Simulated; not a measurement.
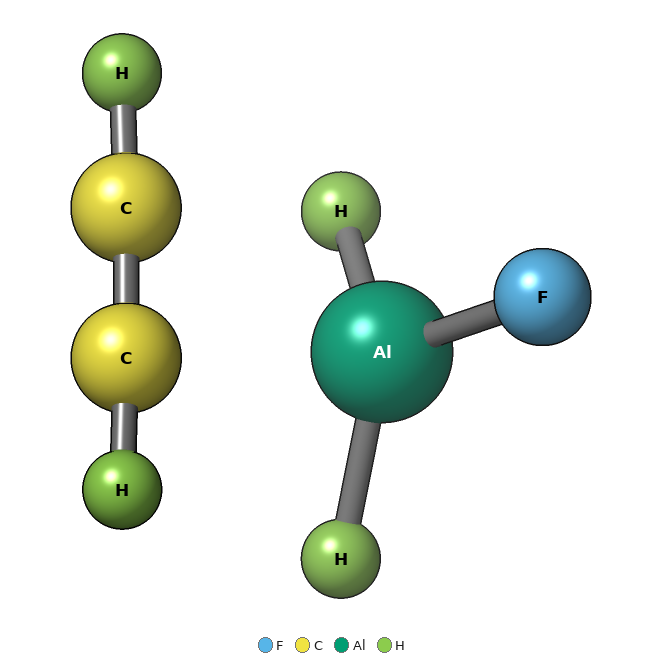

The geometry was computed by an optimisation with PBE0-D4/def2-TZVP. No frequency run is at hand to confirm it as a minimum. Properties computed with RKS PBE0-D4/def2-TZVPP.

What is the dispersion correction?

−10.8 kJ/mol.

Estimate the HOMO energy (Kohn–Sham orbital).

−8.18 eV.

Give the HOMO–LUMO gap at this level.

7.25 eV.

Time and hardware: the PBE0-D4/def2-TZVPP run behind this (8 atoms in its input) took 3.1 s of wall time on 2 threads of Arm Neoverse V1. The host was shared with other jobs. The program was a development build.
